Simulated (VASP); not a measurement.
## Nb(100), as cut: electronic structure

Aim: model Nb(100) by a slab and find how far its highest filled level lies below the vacuum.

Method: PBE; plane waves and PAW (Nb_pv), in VASP 6.6.1.

**1. The structure**

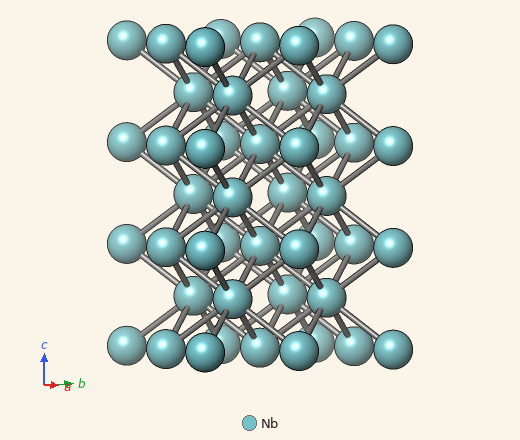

Start, viewed from the side, with the c axis up; niobium teal. 2×2×1 cells are drawn. Some periodic images of atoms are drawn too.

The cell holds 7 atoms: 7 Nb. Cell: a = 3.300 Å, b = 3.300 Å, c = 27.900 Å, α = 90.0°, β = 90.0°, γ = 90.0°. Vacuum lies along c.

Structure file:

```xyz
7
Lattice="3.3000 0.0000 0.0000 0.0000 3.3000 0.0000 0.0000 0.0000 27.9000" Properties=species:S:1:pos:R:3
Nb    0.0000    0.0000    9.0000
Nb    1.6500    1.6500   10.6500
Nb    0.0000    0.0000   12.3000
Nb    1.6500    1.6500   13.9500
Nb    0.0000    0.0000   15.6000
Nb    1.6500    1.6500   17.2500
Nb    0.0000    0.0000   18.9000
```

**2. Potential and states of the slab**

A static run writes the electrostatic potential without exchange and correlation (LVHAR), which is flat in the vacuum and gives the level to count from. The dipole correction cancels the field that unlike faces would set up across the vacuum.

The input, INCAR:

```
SYSTEM = Nb
PREC = Normal
ENCUT = 300
EDIFF = 1E-06
NELM = 120
ISMEAR = -1
SIGMA = 0.1
LREAL = .FALSE.
ALGO = Fast
GGA = PE
NBANDS = 58
LORBIT = 11
LWAVE = .FALSE.
LCHARG = .TRUE.
IDIPOL = 3
LDIPOL = .TRUE.
DIPOL = 0.5 0.5 0.5
LVHAR = .TRUE.
LVACPOTAV = .TRUE.
LELF = .TRUE.
NEDOS = 1500
```

The input, POSCAR:

```
Nb
1.0
    3.3000000000      0.0000000000      0.0000000000
    0.0000000000      3.3000000000      0.0000000000
    0.0000000000      0.0000000000     27.9000000000
Nb
7
Direct
    0.0000000000      0.0000000000      0.3225806452
    0.5000000000      0.5000000000      0.3817204301
    0.0000000000      0.0000000000      0.4408602151
    0.5000000000      0.5000000000      0.5000000000
    0.0000000000      0.0000000000      0.5591397849
    0.5000000000      0.5000000000      0.6182795699
    0.0000000000      0.0000000000      0.6774193548
```

The input, KPOINTS:

```
Automatic mesh
0
Gamma
12 12 1
0 0 0
```

The projector-augmented-wave data sets are Nb_pv (PBE family, release 64).

Started as:

```sh
$ mpirun -np 2 vasp_std
```

The program printed:

```text
[banner, memory and clock lines left out]
running    2 mpi-ranks, on    1 nodes
 distrk:  each k-point on    2 cores,    1 groups
 distr:  one band on    1 cores,    2 groups

 POSCAR found type information on POSCAR Nb
 POSCAR found :  1 types and       7 ions
 LDA part: xc-table for (Slater+PW92), standard interpolation
 POSCAR, INCAR and KPOINTS ok, starting setup
 FFT: planning ... GRIDC
 FFT: planning ... GRID_SOFT
 FFT: planning ... GRID
 WAVECAR not read
 entering main loop
       N       E                     dE             d eps       ncg     rms          rms(c)
DAV:   1     0.669110424351E+03    0.66911E+03   -0.31771E+04  3936   0.835E+02
DAV:   2    -0.334292335465E+02   -0.70254E+03   -0.67046E+03  3464   0.477E+02
DAV:   3    -0.739123882994E+02   -0.40483E+02   -0.37239E+02  4824   0.102E+02
DAV:   4    -0.763111274463E+02   -0.23987E+01   -0.23277E+01  4936   0.258E+01
DAV:   5    -0.763943956942E+02   -0.83268E-01   -0.82427E-01  5312   0.492E+00    0.452E+01
RMM:   6    -0.112397827626E+03   -0.36003E+02   -0.69301E+01  4976   0.276E+01    0.309E+01
RMM:   7    -0.114423453081E+03   -0.20256E+01   -0.41666E+01  4961   0.283E+01    0.290E+01
RMM:   8    -0.754615847065E+02    0.38962E+02   -0.17176E+01  4313   0.214E+01    0.208E+01
RMM:   9    -0.692954104731E+02    0.61662E+01   -0.17872E+00  3850   0.994E+00    0.120E+01
RMM:  10    -0.678690881290E+02    0.14263E+01   -0.17149E+00  4855   0.426E+00    0.698E+00
RMM:  11    -0.679416226892E+02   -0.72535E-01   -0.29511E-01  5206   0.191E+00    0.763E+00
RMM:  12    -0.677351442505E+02    0.20648E+00   -0.15350E-01  5064   0.131E+00    0.718E+00
RMM:  13    -0.673718243264E+02    0.36332E+00   -0.64198E-01  5198   0.359E+00    0.452E+00
RMM:  14    -0.673728916938E+02   -0.10674E-02   -0.17896E-01  5044   0.168E+00    0.307E+00
RMM:  15    -0.673676009091E+02    0.52908E-02   -0.28360E-02  4765   0.798E-01    0.289E+00
RMM:  16    -0.673670768231E+02    0.52409E-03   -0.10728E-02  4953   0.366E-01    0.259E+00
RMM:  17    -0.673587707347E+02    0.83061E-02   -0.10878E-02  4780   0.523E-01    0.146E+00
RMM:  18    -0.673576522058E+02    0.11185E-02   -0.48863E-03  5050   0.265E-01    0.103E+00
RMM:  19    -0.673572637005E+02    0.38851E-03   -0.21091E-03  5208   0.176E-01    0.438E-01
RMM:  20    -0.673570309805E+02    0.23272E-03   -0.68413E-04  5311   0.106E-01    0.385E-01
RMM:  21    -0.673570169567E+02    0.14024E-04   -0.30124E-04  5191   0.568E-02    0.240E-01
RMM:  22    -0.673570128690E+02    0.40876E-05   -0.43611E-04  4972   0.774E-02    0.327E-02
RMM:  23    -0.673570222844E+02   -0.94154E-05   -0.11521E-04  5479   0.376E-02    0.101E-02
RMM:  24    -0.673570574328E+02   -0.35148E-04   -0.41173E-05  4546   0.168E-02    0.161E-02
RMM:  25    -0.673570868310E+02   -0.29398E-04   -0.17745E-05  3906   0.996E-03    0.116E-02
RMM:  26    -0.673570967074E+02   -0.98764E-05   -0.84263E-06  3613   0.891E-03    0.126E-02
RMM:  27    -0.673571016612E+02   -0.49538E-05   -0.54525E-06  3565   0.761E-03    0.787E-03
RMM:  28    -0.673571034753E+02   -0.18142E-05   -0.24749E-06  3280   0.807E-03    0.702E-03
RMM:  29    -0.673571044114E+02   -0.93609E-06   -0.11050E-06  3166   0.400E-03
|                                                                             |
|           W    W    AA    RRRRR   N    N  II  N    N   GGGG   !!!           |
|           W    W   A  A   R    R  NN   N  II  NN   N  G    G  !!!           |
|           W    W  A    A  R    R  N N  N  II  N N  N  G       !!!           |
|           W WW W  AAAAAA  RRRRR   N  N N  II  N  N N  G  GGG   !            |
|           WW  WW  A    A  R   R   N   NN  II  N   NN  G    G                |
|           W    W  A    A  R    R  N    N  II  N    N   GGGG   !!!           |
|                                                                             |
|     Did not find any points to average over, which means that no vacuum     |
|     field-free region was found. Please increase the size of  your cell     |
|     in the dimension of the dipole correction to obtain accurate            |
|     workfunction values.                                                    |
|                                                                             |

   1 F= -.67357104E+02 E0= -.67194367E+02  d E =-.325475E+00
```

Wall time 4.1 min (2 MPI ranks of AMD EPYC 7R43, shared host); peak memory 0.33 GiB.

Lines that name or quote the potential files are left out of all logs, and their timing lines are given in words.

Parts of OUTCAR (step 2):

```text
ion  position               nearest neighbor table
   1  0.000  0.000  0.323-   2 2.86   2 2.86   2 2.86   2 2.86   3 3.30
   2  0.500  0.500  0.382-   1 2.86   1 2.86   1 2.86   1 2.86   3 2.86   3 2.86   3 2.86   3 2.86
                             4 3.30
   3  0.000  0.000  0.441-   4 2.86   4 2.86   4 2.86   4 2.86   2 2.86   2 2.86   2 2.86   2 2.86
                             5 3.30   1 3.30
   4  0.500  0.500  0.500-   3 2.86   5 2.86   3 2.86   5 2.86   3 2.86   5 2.86   3 2.86   5 2.86
                             2 3.30   6 3.30
   5  0.000  0.000  0.559-   4 2.86   4 2.86   4 2.86   4 2.86   6 2.86   6 2.86   6 2.86   6 2.86
                             3 3.30   7 3.30
   6  0.500  0.500  0.618-   7 2.86   7 2.86   7 2.86   7 2.86   5 2.86   5 2.86   5 2.86   5 2.86
                             4 3.30
   7  0.000  0.000  0.677-   6 2.86   6 2.86   6 2.86   6 2.86   5 3.30

  LATTYP: Found a simple tetragonal cell.
 ALAT       =     3.3000000000
 C/A-ratio  =     8.4545454545

 Subroutine GETGRP returns: Found 16 space group operations
 (whereof 16 operations were pure point group operations)

The static configuration has the point symmetry D_4h.

 Found     28 irreducible k-points:

   k-points           NKPTS =     28   k-points in BZ     NKDIM =     28   number of bands    NBANDS=     58

   dimension x,y,z NGX =    14 NGY =   14 NGZ =  120
   dimension x,y,z NGXF=    28 NGYF=   28 NGZF=  240

   ENCUT  =  300.0 eV  22.05 Ry    4.70 a.u.   4.66  4.66 39.40*2*pi/ulx,y,z

   NELECT =      77.0000    total number of electrons

 k-points in reciprocal lattice and weights: Automatic mesh
   0.00000000  0.00000000  0.00000000       0.007
   0.08333333  0.00000000  0.00000000       0.028
   0.16666667  0.00000000  0.00000000       0.028
   0.25000000  0.00000000  0.00000000       0.028
   0.33333333  0.00000000  0.00000000       0.028
   0.41666667  0.00000000  0.00000000       0.028
   0.50000000  0.00000000  0.00000000       0.014
   0.08333333  0.08333333  0.00000000       0.028
   0.16666667  0.08333333  0.00000000       0.056
[...]
0.50000000  0.41666667  0.00000000       0.028
   0.50000000  0.50000000  0.00000000       0.007

 dipolmoment           0.000000      0.000000     -0.000000 electrons x Angstroem

 average (electrostatic) potential at core
       1 -40.8575       2 -40.1102       3 -39.9918       4 -39.9596       5 -39.9918
       6 -40.1102       7 -40.8575

 E-fermi :   0.0922

 k-point     1 :       0.0000    0.0000    0.0000
  band No.  band energies     occupation
    ...
     31      -2.3096      2.00000
     32      -1.1844      1.99999
     33       0.1485      0.72562
     34       0.1706      0.62717
     35       0.1770      0.59983
     36       0.2607      0.31299
     37       0.2607      0.31299
     38       0.2935      0.23581
     39       0.2935      0.23581
     40       0.4589      0.04982
    ...

 k-point     2 :       0.0833    0.0000    0.0000
  band No.  band energies     occupation
    ...
     33      -0.1517      1.83954
     34       0.0274      1.31330
     35       0.0760      1.08111
     36       0.0806      1.05799
     37       0.0813      1.05454
     38       0.2651      0.30154
     39       0.2863      0.25103
     40       0.4087      0.08098
     41       0.5208      0.02714
     42       0.5725      0.01628
    ...

 k-point     3 :       0.1667    0.0000    0.0000
  band No.  band energies     occupation
    ...
     35      -0.3628      1.97910
     36      -0.1424      1.82525
     37      -0.0328      1.55456
     38       0.0054      1.40890
     39       0.1124      0.89942
     40       0.2168      0.44680
     41       0.7335      0.00327
     42       0.8136      0.00147
     43       0.8716      0.00082
     44       0.8873      0.00070
    ...

  Total       -3.6259072     -3.6259072     -1.8296574      0.0000000      0.0000000      0.0000000
  in kB      -19.1203214    -19.1203214     -9.6482439      0.0000000      0.0000000      0.0000000
  external PRESSURE =     -15.9629623 kB  Pullay stress =       0.0000000 kB

  energy-cutoff  :      300.00
  volume of cell :      303.83
      direct lattice vectors                 reciprocal lattice vectors
     3.300000000  0.000000000  0.000000000     0.303030303  0.000000000  0.000000000
     0.000000000  3.300000000  0.000000000     0.000000000  0.303030303  0.000000000
     0.000000000  0.000000000 27.900000000     0.000000000  0.000000000  0.035842294

 POSITION                                       TOTAL-FORCE (eV/Angst)
 -----------------------------------------------------------------------------------
      0.00000      0.00000      9.00000         0.000000     -0.000000      0.842993
      1.65000      1.65000     10.65000         0.000000     -0.000000     -0.879861
      0.00000      0.00000     12.30000         0.000000      0.000000     -0.404152
      1.65000      1.65000     13.95000         0.000000     -0.000000      0.000000
      0.00000      0.00000     15.60000        -0.000000     -0.000000      0.404152
      1.65000      1.65000     17.25000         0.000000     -0.000000      0.879861
      0.00000      0.00000     18.90000         0.000000      0.000000     -0.842993
 -----------------------------------------------------------------------------------
    total drift:                                0.000000      0.000000     -0.000000

  FREE ENERGIE OF THE ION-ELECTRON SYSTEM (eV)
  ---------------------------------------------------
  free  energy   TOTEN  =       -67.3571044114 eV

  energy  without entropy=      -67.0316290953  energy(sigma->0) =      -67.19436675

 vacuum level on the upper side and lower side of the slab         3.818         3.818

 total charge
# of ion       s       p       d       tot
------------------------------------------
    1        0.394   6.154   2.946   9.494
    2        0.429   6.314   3.081   9.825
    3        0.423   6.308   3.119   9.849
    4        0.426   6.306   3.123   9.854
    5        0.423   6.308   3.119   9.849
    6        0.429   6.314   3.081   9.825
    7        0.394   6.154   2.946   9.494
--------------------------------------------------
tot          2.918  43.858  21.415  68.191

[... 3 further parts left out ...]
```

This run has no spin polarisation. Its electron count is odd, so without a moment it is a metal by construction.

This step gave:

```
electronic cycles                          : 29
electrons                                  : 77
free energy (TOTEN)                        : -67.3571 eV
energy at zero smearing                    : -67.1944 eV
Fermi energy                               : 0.0922 eV
metallic                                   : yes
DOS at the Fermi level                     : 9.698 states/eV/cell
dipole moment                              : 0, 0, 0 e·Å
vacuum levels                              : 3.818, 3.818 eV
work functions of the upper and lower face : 3.726, 3.726 eV
```

The density of states has structure finer than the step of the table below, so its rows give means over 1 eV, whole bins alone (the curve runs from -12.0 to 7.22 eV). Peaks (eV: height): total -1.5: 11.5, -0.6: 11.4, 0.2: 11.7, 3.7: 12.1; Nb s -3.2: 1.24; Nb p -2.6: 0.605, -0.5: 1.09, 1.8: 0.593; Nb d -1.5: 8.65, 0.2: 8.23, 3.7: 10.7.

The density of states by energy, zero at the Fermi level; means over each step; values in states/eV/cell:

| energy (eV) | total | Nb s | Nb p | Nb d |
| --- | --- | --- | --- | --- |
| -7 | 0 | 0 | 0 | 0 |
| -6 | 0.0813 | 0.0482 | 0.00163 | 6.5e-5 |
| -5 | 0.545 | 0.295 | 0.0294 | 0.0100 |
| -4 | 2.01 | 0.671 | 0.130 | 0.552 |
| -3 | 7.98 | 1.19 | 0.430 | 4.16 |
| -2 | 9.03 | 0.442 | 0.537 | 6.00 |
| -1 | 10.6 | 0.164 | 0.775 | 7.47 |
| 0 | 9.98 | 0.167 | 0.844 | 6.80 |
| 1 | 5.97 | 0.0879 | 0.530 | 3.84 |
| 2 | 8.32 | 0.115 | 0.516 | 6.04 |
| 3 | 9.48 | 0.0811 | 0.249 | 8.15 |
| 4 | 8.70 | 0.132 | 0.234 | 7.46 |
| 5 | 1.28 | 0.0447 | 0.0937 | 0.944 |
| 6 | 0.0298 | 6.0e-4 | 0.00164 | 0.0211 |

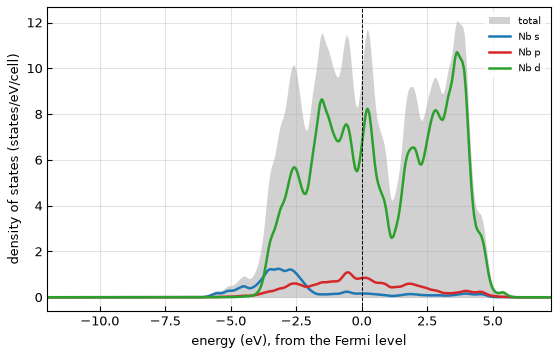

Density of states, plotted against energy.

Zero at the Fermi level. Planar average of the electrostatic potential against height:

| height (Å) | planar average of the electrostatic potential (eV) |
| --- | --- |
| 0 | 3.73 |
| 2 | 3.73 |
| 4 | 3.73 |
| 6 | 3.66 |
| 8 | -0.548 |
| 10 | -4.83 |
| 12 | -5.14 |
| 14 | -5.34 |
| 16 | -5.02 |
| 18 | -4.90 |
| 20 | 0.189 |
| 22 | 3.67 |
| 24 | 3.73 |
| 26 | 3.73 |

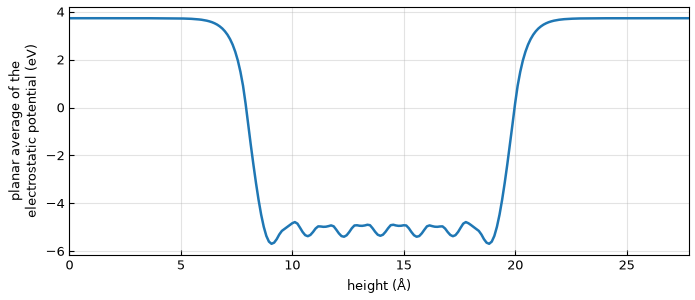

Planar average of the electrostatic potential against height.

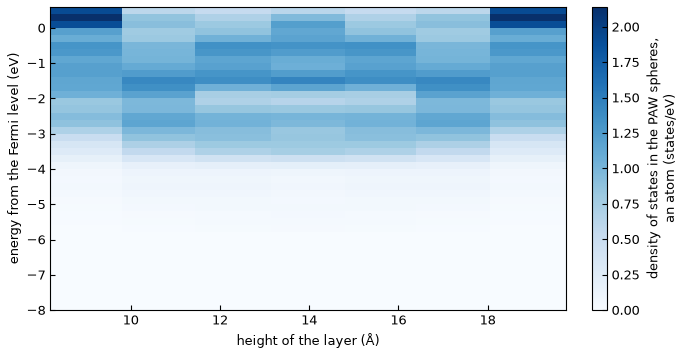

Density of states in the PAW spheres, an atom over height of the layer and energy from the Fermi level.

Force by atom:

| atom | x (eV/Å) | y (eV/Å) | z (eV/Å) | size |
| --- | --- | --- | --- | --- |
| Nb1 | 0.000 | 0.000 | 0.843 | 0.843 |
| Nb2 | 0.000 | 0.000 | -0.880 | 0.880 |
| Nb3 | 0.000 | 0.000 | -0.404 | 0.404 |
| Nb4 | 0.000 | 0.000 | 0.000 | 0.000 |
| Nb5 | 0.000 | 0.000 | 0.404 | 0.404 |
| Nb6 | 0.000 | 0.000 | 0.880 | 0.880 |
| Nb7 | 0.000 | 0.000 | -0.843 | 0.843 |

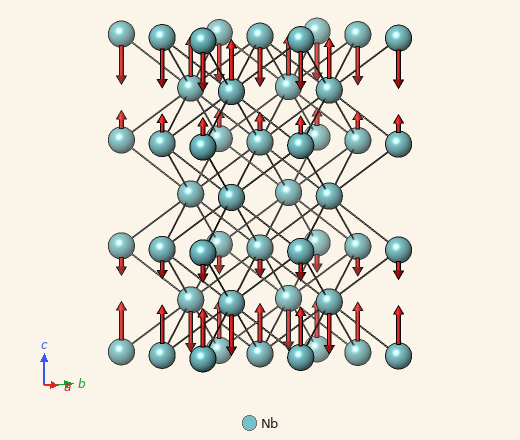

Force as arrows, the longest 0.880 eV/Å. 2×2×1 cells are drawn. Some periodic images of atoms are drawn too.

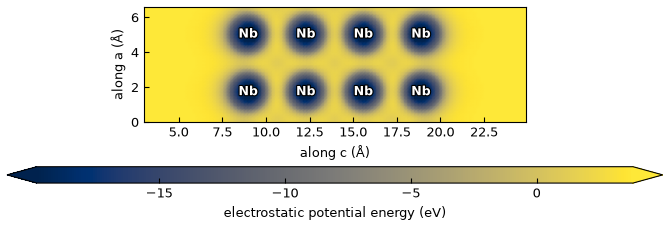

Electrostatic potential energy in the ca plane at fractional y = 0.000, with atoms of Nb within 0.2 Å of it. With pseudopotentials it is smooth inside the atoms' cores, unlike the true potential. The map starts off the cell's origin, so that atoms lie inside it. The far vacuum is left out of the map.

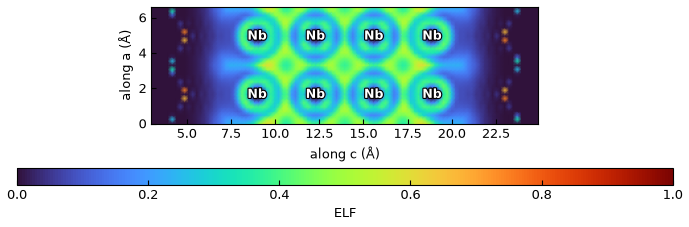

ELF in the ca plane at fractional y = 0.000, with atoms of Nb within 0.2 Å of it. It is the smooth field of the valence electrons, not physical close to the nuclei. The map starts off the cell's origin, so that atoms lie inside it. The far vacuum is left out of the map.

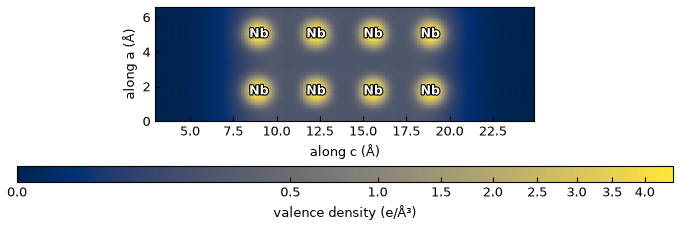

Valence density in the ca plane at fractional y = 0.000, with atoms of Nb within 0.2 Å of it. It is the smooth field of the valence electrons, not physical close to the nuclei. The map starts off the cell's origin, so that atoms lie inside it. The colour scale is stretched toward low values. The far vacuum is left out of the map.

The map of layer states is cut here 0.5 eV above the Fermi level, so it leaves out the states above that.

The vacuum level lies 3.73 eV above the Fermi level at the upper face; both faces agree, as the slab has next to no dipole.

The program found no field-free point at its default tolerance, but its printed level agrees with the flat part of the planar average.

On this mesh the fine structure of the density of states is sampling noise, and high empty states may be cut by the number of bands.

**3. Putting the energies together**

This step: slab, PBE; plane waves and PAW (VASP 6.6.1).

No new run; the numbers come from the runs before.

**4. Results**

```yaml
work_function_of_the_clean_slab: 3.73 eV
```

**Reading.** The work function is 3.73 eV at both faces. No atom was relaxed. The cell in the plane was kept as given and was not relaxed here.

[Lines on the potential files, build, host, timing and source positions are cut from VASP's logs without a mark.]

[Logs are printed without paths, hosts, clocks, repeated set-up lines and the standing remarks that a program may print on its own settings, such as how far it seeks lower states.]

[Hosts, paths, dates, database ids (printed as entryN), source tags and the programs' standing remarks are cut or masked in the printed files.]

[Runs that stopped without an error message from VASP are left out.]

[In band tables of VASP the shares of atoms and orbitals are scaled to a sum of 1 inside the atoms' spheres.]
